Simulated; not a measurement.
# Layer-resolved density of states of Ni(221)

The density of states of Ni(221), projected onto the atoms of each layer (PBE-D3(BJ), 24 × 8 k-points in the plane). Symbols along the top name the layers, the dashed line is the Fermi level. The brightest or darkest 1 % of values share one colour.

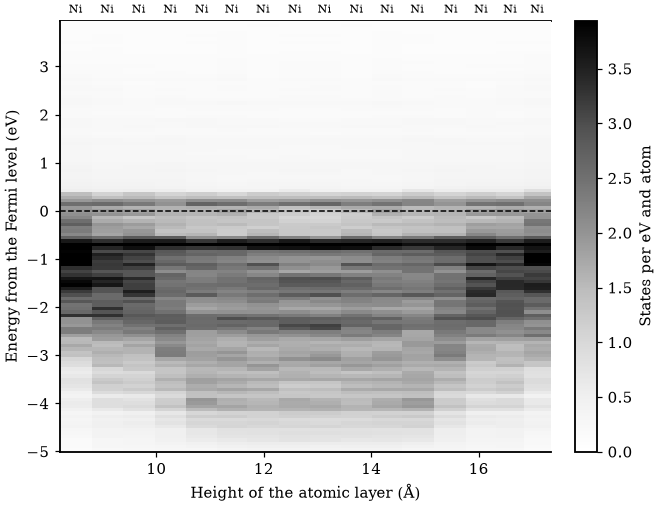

Within 1 eV of the Fermi level the lowest layer holds 2.06 states per eV and atom, the topmost 1.94 and the middle one 1.46. Near the lower face the layers keep the bulk's spacing, near the upper one they are relaxed.

Values given without a source come from calculations.

Cost of the run (SCF and DOS, PBE-D3(BJ), spin-polarised, Ni, 16 atoms, k-mesh 24×8×1, cutoff 420 eV): 19 min of wall time on 4 threads of AMD EPYC 7R13 (Zen 3), shared host.
